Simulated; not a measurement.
# SnGeC: single-point calculation

- system: SnGeC (slab, 3 atoms in the cell)
- method: DFT PBE+D3(BJ), scalar-relativistic, plane waves, PAW, PAW set soft_1, spin-polarised

Figures and captions count atoms from 1; the log counts them from 0 in places.

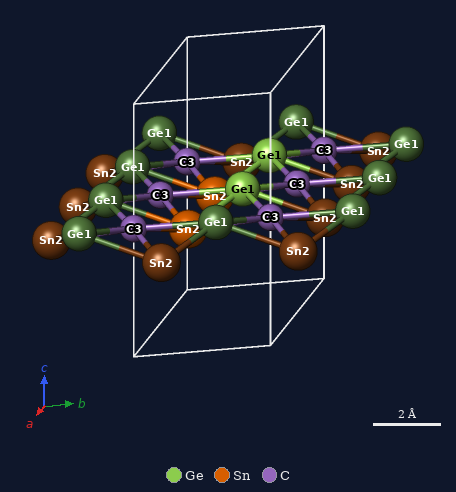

Fig. 1: The structure (ball-and-stick view of the 2 × 1 repeat of the cell, with the vacuum cut short, seen slightly off an axis; neighbours outside the cell are drawn fainter; atoms are numbered from 1 in the order of the input). An atom can appear more than once, as a periodic image.

The input:
```yaml
crystal:
  lattice:
    - [4.3384064002, 0.0, 0.0]
    - [-2.1692032001, 3.7571701546, 0.0]
    - [0.0, 0.0, 17.7770937328]
  atoms:
    - { symbol: Ge, position: [0.3333333333, 0.6666666667, 0.2687218622] }
    - { symbol: Sn, position: [0.6666666667, 0.3333333333, 0.2250086578] }
    - { symbol: C, position: [1.0, 0.0, 0.2518462129], spin: 2.0 }
basis:
  ecutwfc: 420
kpoints:
  mp_grid: { grid: [6, 6, 1] }
hamiltonian:
  xc: pbe
  pseudopotentials: { kind: paw, paw: { folder: soft_1 } }
  dispersion: d3bj
scf:
  occupations: { method: gaussian, width: 0.05 }
output:
  forces: true
  eigenvalues: true
  populations: true
magnetization:
  spin_polarized: true
efield:
  axis: 3
  dipole_correction: true
  ramp_width: 0.04
```

Run as:
```bash
dft run input.yaml --threads 1 --pin off --max-ram 3072MiB --backend cpu --events-out ev --progress --plain --runs-dir out
```

Output:
```
Engine: dft, aarch64-unknown-linux-gnu
Pseudopotentials: kind: paw
Pseudopotential: Ge, paw, valence charge 14, recommended cutoff 420 eV (normal), [file]
Pseudopotential: Sn, paw, valence charge 14, recommended cutoff 420 eV (normal), [file]
Pseudopotential: C, paw, valence charge 4, recommended cutoff 420 eV (normal), [file]
Functional definition: PBE
  parameter kappa = 0.804
  parameter beta = 0.06672455060314922
  exchange = pbe_x(kappa = kappa, mu = beta*pi^2/3)
  correlation = pbe_c(beta = beta)
Crystal: 3 atoms, lattice volume = 289.769 Å³
Basis set: ecut = 420 eV, 5681 PW (Γ), exchange–correlation on 60×60×240 points (8 copies of the dense FFT grid, shifted against one another)
Bands: 21, of which v1, the nominal top of the filled ones, is band 16 counted from 1 (15 counted from 0)
Symmetry: 6 space group operations
k-points: 7 of 36 (time reversal used)
Non-local potential: Ge, projectors of the file, l = 0: 2, l = 1: 2, l = 2: 3, l = 3: 1
Non-local potential: Sn, projectors of the file, l = 0: 2, l = 1: 2, l = 2: 2, l = 3: 1
Non-local potential: C, projectors of the file, l = 0: 2, l = 1: 2, l = 2: 1
PAW form: soft (Blöchl's): semilocal exchange-correlation on the pseudo side does not see the compensation charge
PAW one-centre angular grid: Ge, 590 points (default); XC on 64 Gauss nodes
PAW one-centre angular grid: Sn, 590 points (default); XC on 64 Gauss nodes
PAW one-centre angular grid: C, 110 points (default); XC on 64 Gauss nodes
Initial density: superposition of atomic densities (neutral atoms: chi_scale 0, normalization atom)
Starting moments: Σ|m| = 2 μB on 1 of 3 sites
Initial wavefunctions: pseudopotential atomic-orbital guess
Functional: x = pbe(κ = 0.804, μ = 0.2195149727645171), c = pbe(β = 0.06672455060314922)
SCF iter   1: F=—  HF=-10565.050140 eV  |F-HF|=—  |Δ(HF+E_count)|=         —  Δρ=2.23e-2 (↑6.92e-3 ↓2.23e-2)  dr2=5.30e0  dr2_m=2.20e-1  M=0.938 μB ∫|m|=1.085 μB  β_m=0.30  ethr=3.10e-3  p=-0.000 e·Å  D=-2.36e-6 V/Å  ΔV_dip=0.00 eV  dr2_dipole=1.48e-2  V_vac-E_F(+/−)=5.84/5.84 eV  ⟨swp⟩=8.6  Hψ=1660  notcnv=0
efield: sawtooth ramp at fractional position 0.7269 (placed from the atoms, in the widest stretch of the axis that holds none; the zero of the levels goes with the place), width 0.0400; the density the first Hamiltonian is built on has a dipole p = -0.000 e·Å; the dipole correction subtracts the counter field D = -2.36e-6 V/Å, which shifts the + side's vacuum level by +0.00 eV against the − side's; the planar-averaged density in the ramp window peaks in size at 1.2e-6 e/Å³
preconditioner: auto → LDOS  [metal: Δε(μ)=0.042 eV  Ē_g=8.485 eV  σ=0.050 eV  W_gap=0.39  n_scr=40 (ndim 8)  ℏωp=7.6 eV  f_vac=0.709  D(μ)=4.97/eV (n_scr^D=26)]
spin=Collinear: LDOS preconditioning applied to the charge; magnetization (m = ρ↑ − ρ↓) channel mixes plain (no charge-response kernel on spin).
SCF iter   2: F=—  HF=-10564.981442 eV  |F-HF|=—  |Δ(HF+E_count)|=   6.87e-2  Δρ=1.81e-2 (↑5.36e-3 ↓1.81e-2)  dr2=3.57e0  dr2_m=1.36e-1  M=0.888 μB ∫|m|=0.927 μB  β_m=0.30  ethr=3.10e-3  p=-0.008 e·Å  D=-5.07e-3 V/Å  ΔV_dip=0.09 eV  dr2_dipole=9.76e-3  V_vac-E_F(+/−)=5.56/5.47 eV  ⟨swp⟩=2.0  Hψ=450  notcnv=0  defer=7  κ⁻¹=1.0e0(r=1)
preconditioner: auto → Resta (q_TF=auto, 1.890 Å⁻¹)  ε∞=1.8  [insulator: Δε(μ)=0.091 eV  Ē_g=8.374 eV  σ=0.050 eV  W_gap=0.70  n_scr=40 (ndim 8)  ℏωp=7.6 eV  f_vac=0.711  D(μ)=4.50/eV (n_scr^D=14)  ε∞_Penn≈1.8  vacuum switching on, ρ_ref=5.1e-3 e/Å³]
spin=Collinear: Resta preconditioning applied to the charge; magnetization (m = ρ↑ − ρ↓) channel mixes plain (no charge-response kernel on spin).
SCF iter   3: F=—  HF=-10564.406158 eV  |F-HF|=—  |Δ(HF+E_count)|=   5.75e-1  Δρ=8.94e-3 (↑8.12e-3 ↓8.94e-3)  dr2=1.08e-1  dr2_m=1.66e-1  M=0.450 μB ∫|m|=0.785 μB  β_m=0.30  ethr=3.10e-3  p=-0.043 e·Å  D=-2.67e-2 V/Å  ΔV_dip=0.47 eV  dr2_dipole=8.20e-4  V_vac-E_F(+/−)=4.52/4.05 eV  ⟨swp⟩=3.6  Hψ=614  notcnv=0  defer=7  κ⁻¹=6.3e-4(r=2)
SCF iter   4: F=—  HF=-10564.510803 eV  |F-HF|=—  |Δ(HF+E_count)|=   1.05e-1  Δρ=7.70e-3 (↑7.70e-3 ↓7.03e-3)  dr2=1.76e-2  dr2_m=1.40e-1  M=0.227 μB ∫|m|=0.727 μB  β_m=0.30  ethr=3.36e-4  p=-0.028 e·Å  D=-1.78e-2 V/Å  ΔV_dip=0.32 eV  dr2_dipole=1.21e-4  V_vac-E_F(+/−)=4.47/4.15 eV  ⟨swp⟩=2.9  Hψ=514  notcnv=0  defer=10  κ⁻¹=6.0e-4(r=3)
SCF iter   5: F=—  HF=-10564.591602 eV  |F-HF|=—  |Δ(HF+E_count)|=   8.08e-2  Δρ=5.96e-3 (↑5.96e-3 ↓5.60e-3)  dr2=5.01e-3  dr2_m=8.77e-2  M=0.222 μB ∫|m|=0.633 μB  β_m=0.30  ethr=5.51e-5  p=-0.029 e·Å  D=-1.82e-2 V/Å  ΔV_dip=0.32 eV  dr2_dipole=4.06e-5  V_vac-E_F(+/−)=4.48/4.15 eV  ⟨swp⟩=2.9  Hψ=553  notcnv=0  defer=11  κ⁻¹=3.8e-4(r=4)
SCF iter   6: F=—  HF=-10564.634492 eV  |F-HF|=—  |Δ(HF+E_count)|=   4.29e-2  Δρ=4.76e-3 (↑4.76e-3 ↓4.44e-3)  dr2=2.44e-3  dr2_m=5.56e-2  M=0.222 μB ∫|m|=0.557 μB  β_m=0.30  ethr=1.57e-5  p=-0.030 e·Å  D=-1.88e-2 V/Å  ΔV_dip=0.33 eV  dr2_dipole=1.98e-6  V_vac-E_F(+/−)=4.41/4.08 eV  ⟨swp⟩=2.0  Hψ=394  notcnv=0  defer=11  κ⁻¹=6.2e-5(r=5)
SCF iter   7: F=—  HF=-10564.662460 eV  |F-HF|=—  |Δ(HF+E_count)|=   2.80e-2  Δρ=3.72e-3 (↑3.72e-3 ↓3.61e-3)  dr2=3.67e-4  dr2_m=3.57e-2  M=0.222 μB ∫|m|=0.493 μB  β_m=0.30  ethr=7.63e-6  p=-0.029 e·Å  D=-1.81e-2 V/Å  ΔV_dip=0.32 eV  dr2_dipole=1.23e-5  V_vac-E_F(+/−)=4.34/4.02 eV  ⟨swp⟩=2.6  Hψ=445  notcnv=0  defer=10  κ⁻¹=1.5e-5(r=6)
SCF iter   8: F=—  HF=-10564.678799 eV  |F-HF|=—  |Δ(HF+E_count)|=   1.63e-2  Δρ=2.99e-3 (↑2.99e-3 ↓2.95e-3)  dr2=7.63e-5  dr2_m=2.34e-2  M=0.222 μB ∫|m|=0.441 μB  β_m=0.63  ethr=1.15e-6  p=-0.030 e·Å  D=-1.88e-2 V/Å  ΔV_dip=0.33 eV  dr2_dipole=1.22e-6  V_vac-E_F(+/−)=4.31/3.97 eV  ⟨swp⟩=3.4  Hψ=543  notcnv=0  defer=10
Mixer restart at iter 8: flushing history
spin-set hold released at iteration 8 (site moments contracting): the magnetisation degrees of freedom join the quasi-Newton model from the next iteration; the mixer history was flushed
SCF iter   9: F=—  HF=-10564.698291 eV  |F-HF|=—  |Δ(HF+E_count)|=   1.95e-2  Δρ=1.86e-3 (↑1.86e-3 ↓1.84e-3)  dr2=1.43e-4  dr2_m=9.01e-3  M=0.222 μB ∫|m|=0.359 μB  β_m=0.31  ethr=2.38e-7  p=-0.030 e·Å  D=-1.86e-2 V/Å  ΔV_dip=0.33 eV  dr2_dipole=1.66e-6  V_vac-E_F(+/−)=4.29/3.96 eV  ⟨swp⟩=4.1  Hψ=658  notcnv=0  defer=10  κ⁻¹=1.0e0(r=1)
density mixer auto → broyden: gapped, with many states about μ (density of states about μ 1.13 of a free-electron gas's, 40 screened modes)
SCF iter  10: F=—  HF=-10564.711161 eV  |F-HF|=—  |Δ(HF+E_count)|=   1.29e-2  Δρ=4.74e-4 (↑4.62e-4 ↓4.74e-4)  dr2=1.60e-4  dr2_m=5.37e-4  M=0.207 μB ∫|m|=0.259 μB  β_m=0.64  ethr=2.38e-7  p=-0.031 e·Å  D=-1.92e-2 V/Å  ΔV_dip=0.34 eV  dr2_dipole=7.49e-7  V_vac-E_F(+/−)=4.27/3.93 eV  ⟨swp⟩=4.0  Hψ=725  notcnv=0  defer=10  κ⁻¹=1.5e-2(r=2)
SCF iter  11: F=—  HF=-10564.713150 eV  |F-HF|=—  |Δ(HF+E_count)|=   1.99e-3  Δρ=2.86e-4 (↑2.05e-4 ↓2.86e-4)  dr2=6.47e-5  dr2_m=1.48e-4  M=0.212 μB ∫|m|=0.238 μB  β_m=1.20  ethr=2.38e-7  p=-0.030 e·Å  D=-1.90e-2 V/Å  ΔV_dip=0.34 eV  dr2_dipole=9.08e-7  V_vac-E_F(+/−)=4.27/3.94 eV  ⟨swp⟩=3.1  Hψ=611  notcnv=0  defer=8  κ⁻¹=1.4e-2(r=3)
SCF iter  12: F=—  HF=-10564.714152 eV  |F-HF|=—  |Δ(HF+E_count)|=   1.00e-3  Δρ=6.12e-5 (↑6.12e-5 ↓6.06e-5)  dr2=3.41e-6  dr2_m=9.27e-6  M=0.215 μB ∫|m|=0.224 μB  β_m=1.20  ethr=2.02e-7  p=-0.031 e·Å  D=-1.93e-2 V/Å  ΔV_dip=0.34 eV  dr2_dipole=9.46e-8  V_vac-E_F(+/−)=4.28/3.94 eV  ⟨swp⟩=3.1  Hψ=592  notcnv=0  defer=8  κ⁻¹=1.9e-3(r=4)
SCF iter  13: F=—  HF=-10564.714217 eV  |F-HF|=—  |Δ(HF+E_count)|=   6.45e-5  Δρ=2.52e-5 (↑2.52e-5 ↓1.20e-5)  dr2=1.71e-6  dr2_m=4.61e-7  M=0.216 μB ∫|m|=0.224 μB  β_m=1.20  ethr=1.07e-8  p=-0.031 e·Å  D=-1.93e-2 V/Å  ΔV_dip=0.34 eV  dr2_dipole=9.68e-9  V_vac-E_F(+/−)=4.28/3.94 eV  ⟨swp⟩=3.2  Hψ=609  notcnv=0  defer=8  κ⁻¹=2.3e-4(r=5)
SCF iter  14: F=—  HF=-10564.714224 eV  |F-HF|=—  |Δ(HF+E_count)|=   7.50e-6  Δρ=1.42e-5 (↑1.42e-5 ↓8.45e-6)  dr2=8.23e-7  dr2_m=6.04e-8  M=0.216 μB ∫|m|=0.224 μB  β_m=1.20  ethr=5.35e-9  p=-0.031 e·Å  D=-1.93e-2 V/Å  ΔV_dip=0.34 eV  dr2_dipole=1.55e-9  V_vac-E_F(+/−)=4.28/3.94 eV  ⟨swp⟩=2.0  Hψ=373  notcnv=0  defer=8  κ⁻¹=2.7e-5(r=6)
SCF iter  15: F=—  HF=-10564.714229 eV  |F-HF|=—  |Δ(HF+E_count)|=   4.91e-6  Δρ=3.74e-6 (↑3.74e-6 ↓3.46e-6)  dr2=7.43e-8  dr2_m=8.83e-9  M=0.216 μB ∫|m|=0.224 μB  β_m=1.20  ethr=3.13e-10  p=-0.031 e·Å  D=-1.94e-2 V/Å  ΔV_dip=0.34 eV  dr2_dipole=8.90e-12  V_vac-E_F(+/−)=4.28/3.94 eV  ⟨swp⟩=9.5  Hψ=1543  notcnv=0  κ⁻¹=6.8e-6(r=7)
SCF iter  16: F=—  HF=-10564.714230 eV  |F-HF|=—  |Δ(HF+E_count)|=   6.29e-7  Δρ=1.47e-6 (↑1.41e-6 ↓1.47e-6)  dr2=1.62e-8  dr2_m=1.96e-9  M=0.216 μB ∫|m|=0.224 μB  β_m=1.20  ethr=2.32e-10  p=-0.031 e·Å  D=-1.94e-2 V/Å  ΔV_dip=0.34 eV  dr2_dipole=7.45e-12  V_vac-E_F(+/−)=4.28/3.94 eV  ⟨swp⟩=6.4  Hψ=1116  notcnv=0  κ⁻¹=6.6e-7(r=8)
SCF iter  17: F=—  HF=-10564.714230 eV  |F-HF|=—  |Δ(HF+E_count)|=   7.79e-8  Δρ=6.84e-7 (↑6.82e-7 ↓6.84e-7)  dr2=1.77e-9  dr2_m=9.49e-10  M=0.216 μB ∫|m|=0.224 μB  β_m=1.20  ethr=5.06e-11  p=-0.031 e·Å  D=-1.94e-2 V/Å  ΔV_dip=0.34 eV  dr2_dipole=1.30e-12  V_vac-E_F(+/−)=4.28/3.94 eV  ⟨swp⟩=5.7  Hψ=1002  notcnv=0  κ⁻¹=1.8e-7(r=8)
SCF iter  18: F=—  HF=-10564.714230 eV  |F-HF|=—  |Δ(HF+E_count)|=  2.29e-10  Δρ=2.26e-7 (↑2.01e-7 ↓2.26e-7)  dr2=3.49e-10  dr2_m=4.19e-11  M=0.216 μB ∫|m|=0.224 μB  β_m=1.20  ethr=5.53e-12  p=-0.031 e·Å  D=-1.94e-2 V/Å  ΔV_dip=0.34 eV  dr2_dipole=9.08e-13  V_vac-E_F(+/−)=4.28/3.94 eV  ⟨swp⟩=3.7  Hψ=747  notcnv=0  κ⁻¹=2.9e-6(r=8)
SCF iter  19: F=-10564.714230 eV  HF=-10564.714230 eV  |F-HF|=2.32e-9  |Δ(HF+E_count)|=  8.57e-10  Δρ=1.03e-7 (↑1.03e-7 ↓1.02e-7)  dr2=6.70e-11  dr2_m=2.90e-12  M=0.216 μB ∫|m|=0.224 μB  ethr=1.09e-12  p=-0.031 e·Å  D=-1.94e-2 V/Å  ΔV_dip=0.34 eV  dr2_dipole=3.04e-14  V_vac-E_F(+/−)=4.28/3.94 eV  ⟨swp⟩=2.1  Hψ=580  notcnv=0
SCF 1 converged in 19 iterations: F = -10564.714230 eV  dr2 = 6.70e-11
  greatest PAW one-centre occupation: 0.998 electrons in one spin orbital (limit 2), on the Ge atom at site 0 (counted from 0), in its partial waves of l = 2
```

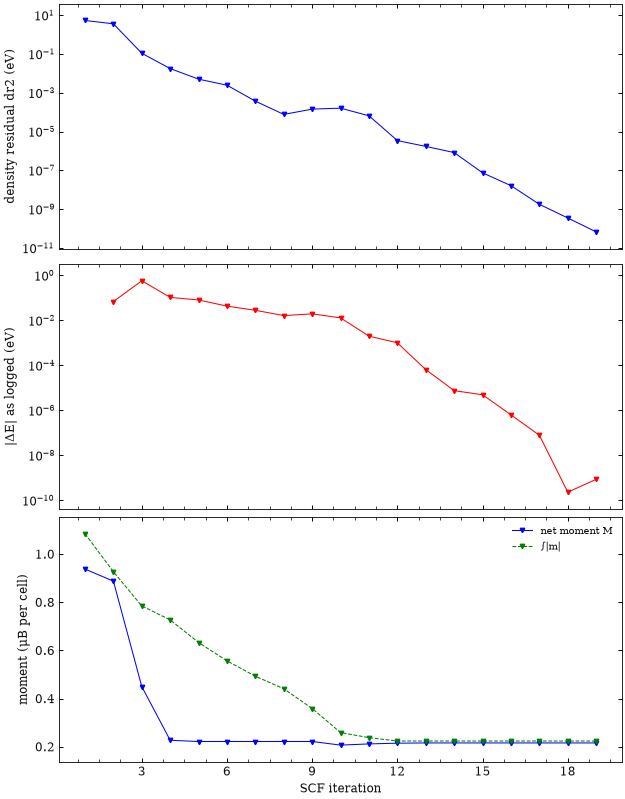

Fig. 2: Convergence of the self-consistent field: density residual dr2, size of the energy change and magnetic moment against the SCF iteration. The residual falls almost steadily, with no more than small rises. The net moment goes from 0.9 to 0.2 μB per cell.

```
this state was not tested for a lower state beside it, because the mixer in use, unlike msr1, does not test its closes by its own steps (another_mixer; see scf.mixing.algorithm and scf.lower_state_search)
SCF converged after 19 iterations
Magnetization: 0.2164 μB (16.1082 up, 15.8918 down)
Absolute magnetization: 0.2244 μB (∫|ρ↑−ρ↓|, with the PAW one-centre terms)
Spin contamination: 0.0040 ħ² per cell (⟨S²⟩ above its minimum at these occupations)
Per-site moments (μB) at R_I (Å): [(0.015410303603305312, 1.0406062343379876), (0.01212654743984632, 1.0517974952077314), (0.1270301784478966, 1.0406062343379876)]
Free energy (F): -10564.714230 eV
Harris-Foulkes:  -10564.714230 eV  (|F-HF|=2.32e-9)
Internal energy: -10564.711254 eV  (E = F + TS)
E sigma→0 (E₀):  -10564.712742 eV
Entropy (-TS):   -0.002976 eV (-0.992 meV/atom)
Fermi energy:    -1.359730 eV
Dipole field:    D = -0.019360 V/Å  (p = -0.031003 e·Å, saw-weighted, corrected)
Work function:   Φ+ = 4.2824 eV   Φ− = 3.9382 eV
Levels:          The Fermi level and band energies are counted from a zero that moves with the ramp; work functions are not
--- Per-component energies (eV) ---
  E_band       = -578.395242
  E_kinetic    = 334.387189
  E_local      = -16179.871995  (includes V_loc(G=0)·N_el)
  E_nonlocal   = 385.383303
  E_hartree    = 7846.354736
  E_xc         = -241.386013
  E_vxc        = -198.687739  (∫ρ·V_xc dr)
  E_paw        = -6476.522040  (= ΣΔE_a)
  E_vpaw       = -612.323076  (= ΣTr[D̂ρ^β])
  E_aug_tail   = 0.000322  (compensation charges beyond the density's cutoff)
  E_efield     = 0.000300  (sawtooth field / dipole correction)
  E_vefield    = 0.007457  (∫n·V_field dr)
  E_ewald      = 3767.341136
  E_disp       = -0.398192  (pairwise vdW)
  E_smearing   = -0.002976  (= −TS)
  E_closure    = 0.000000  (closes the sum)
  Σ components = -10564.714230   (vs F -10564.714230, Δ=0.00e0)
--- Forces (eV/Å), atoms counted from 1 ---
  atom   1  Ge     0.00000000    -0.00000000     1.10689710
  atom   2  Sn    -0.00000000     0.00000000    -1.27022663
  atom   3  C      0.00000000     0.00000000     0.16333391
  max |Σ_I F_I| component: 4.38e-6 eV/Å
--- Band table (eV; the first three rows and the last of 14) ---
  k-point 0 ↑: bands = ["-26.4678", "-26.4678", "-26.4530", "-26.4446", "-26.4446", "-23.2182", "-23.2032", "-23.2032", "-23.1662", "-23.1662", "-14.3507", "-7.1825", "-5.9166", "-4.1395", "-4.1395", "-2.6737", "-2.6737", "-2.0259", "0.2591", "0.3625", "2.5891"]
  k-point 1 ↑: bands = ["-26.4683", "-26.4680", "-26.4529", "-26.4445", "-26.4438", "-23.2152", "-23.2033", "-23.1980", "-23.1681", "-23.1657", "-14.0801", "-8.0508", "-6.0857", "-5.0385", "-4.6946", "-2.6735", "-1.3425", "-0.1765", "0.2544", "0.9260", "2.6816"]
  k-point 2 ↑: bands = ["-26.4690", "-26.4683", "-26.4528", "-26.4444", "-26.4424", "-23.2178", "-23.1950", "-23.1893", "-23.1718", "-23.1631", "-13.2810", "-9.9007", "-6.7183", "-5.9050", "-4.2108", "-1.4316", "-0.9758", "0.3456", "0.7030", "2.6635", "3.5262"]
  k-point 6 ↓: bands = ["-26.4676", "-26.4598", "-26.4501", "-26.4397", "-26.4389", "-23.2038", "-23.1861", "-23.1828", "-23.1654", "-23.1626", "-11.6804", "-10.7660", "-9.9439", "-2.5331", "-2.4445", "-2.3116", "-1.2163", "-0.6869", "0.0093", "4.0329", "4.3232"]
--- Löwdin populations: 3 sites ---
  site symbol       q [e]    m [muB]
     0     Ge     13.8903     0.0223
     1     Sn     13.3738     0.0246
     2      C      4.5894     0.1661
  spilling = 0.004578 (of n_electrons = 32.000000)
```

File populations.tsv:
```
# site	symbol	l	j	q_up	q_dn
# orbitals = lowdin
# n_electrons = 32.000000
# spilling = 0.004578
0	Ge	0_4S	-	0.811381	0.810699
0	Ge	1_4P	-	1.147679	1.126102
0	Ge	2_3D	-	4.997275	4.997194
1	Sn	0_5S	-	0.730301	0.722842
1	Sn	1_5P	-	0.975257	0.958374
1	Sn	2_4D	-	4.993617	4.993402
2	C	0_2S	-	0.865715	0.854381
2	C	1_2P	-	1.512031	1.357253
```

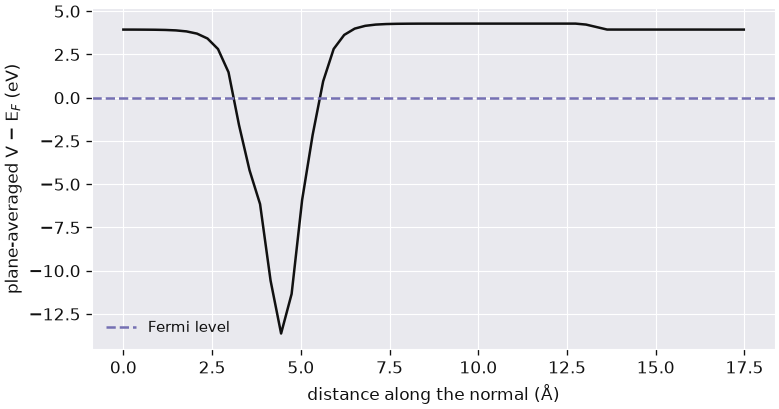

Fig. 3: Plane average of the electrostatic potential energy of an electron across the cell, from the Fermi level. The vacuum level lies 4.28 eV above the Fermi level on the upper side and 3.94 eV on the lower.

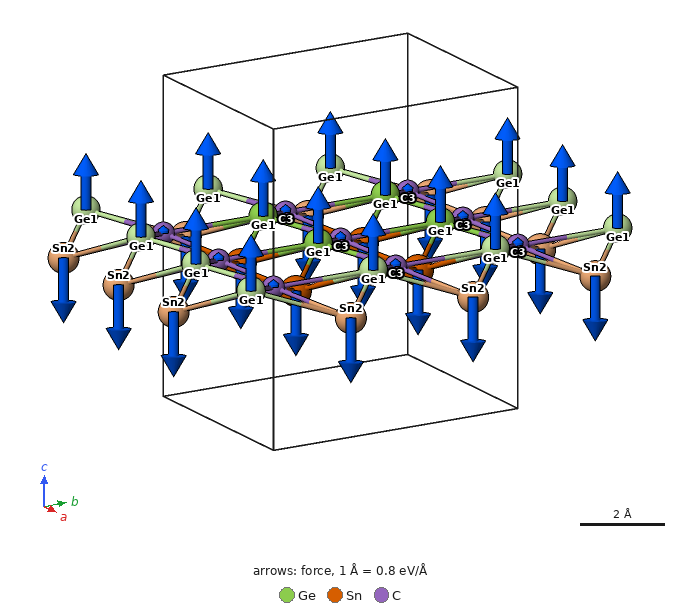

Fig. 4: Forces on the atoms as blue arrows (ball-and-stick view of the 2 × 2 repeat of the cell, with the vacuum cut short, seen slightly off an axis; neighbours outside the cell are drawn fainter; atoms are numbered from 1 in the order of the input). The largest act on Sn2 (1.27 eV/Å); Ge1 (1.11 eV/Å). The geometry is not a stationary point of this energy.

Results in brief:

- outcome: converged
- electrons treated: 32
- free energy: −10564.7142 eV
- work function, top face: 4.28 eV
- work function, bottom face: 3.94 eV
- Fermi energy: −1.360 eV
- gap on the k-point mesh: none (metallic)
- net moment of the cell: 0.22 μB
- integrated absolute moment: 0.22 μB
- work function (upper face): 4.28 eV
- largest force (length of the vector): 1.270 eV/Å
- hardware: 1 thread of Arm Neoverse V1, 24 GiB of memory available, shared host
- wall time: 21 s
- peak memory: 0.45 GiB

Remarks:

Warnings of the run: the state was not tested for a lower one.
